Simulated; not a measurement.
# STM images of Ni(511)

Constant-current images of Ni(511), simulated with PBE, 24 × 10 k-points in the plane, at a sample bias of −2 V and +2 V. Heights count from the topmost atom.

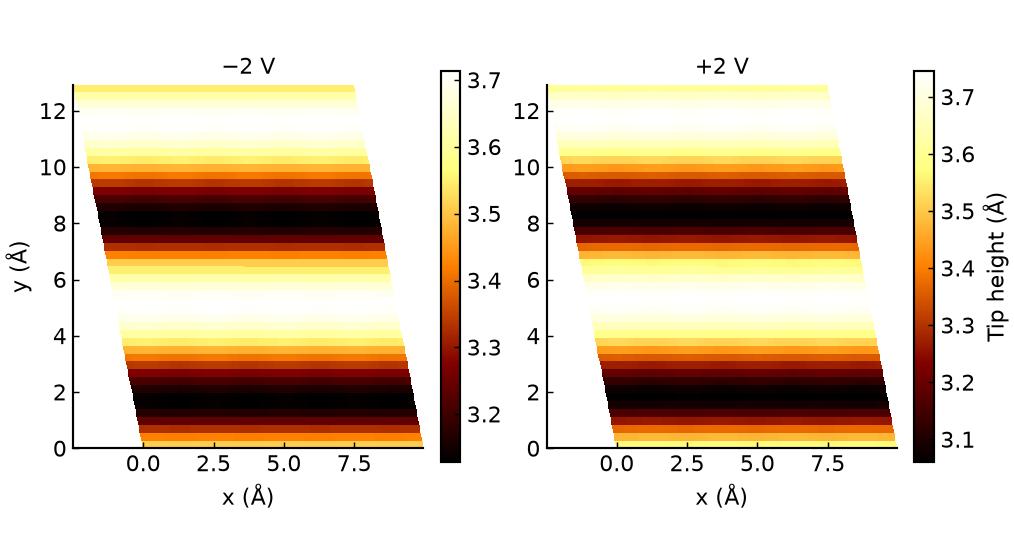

At −2 V, where electrons tunnel out of filled states of the sample, the tip stands highest along rows of Ni atoms, the edges of this face's steps, and its height varies by 0.59 Å. At +2 V, where electrons tunnel into empty states of the sample, the tip stands highest along rows of Ni atoms, the edges of this face's steps, and its height varies by 0.69 Å. Both polarities show the maximum at the same kind of site. The images rest on the density of states at the tip's centre (Tersoff–Hamann), without a real tip's shape or forces.

Measured cost: 16 min on 8 threads of Arm Neoverse N1, shared host (SCF and DOS, PBE, spin-polarised, Ni, 11 atoms, k-mesh 24×10×1, cutoff 420 eV).
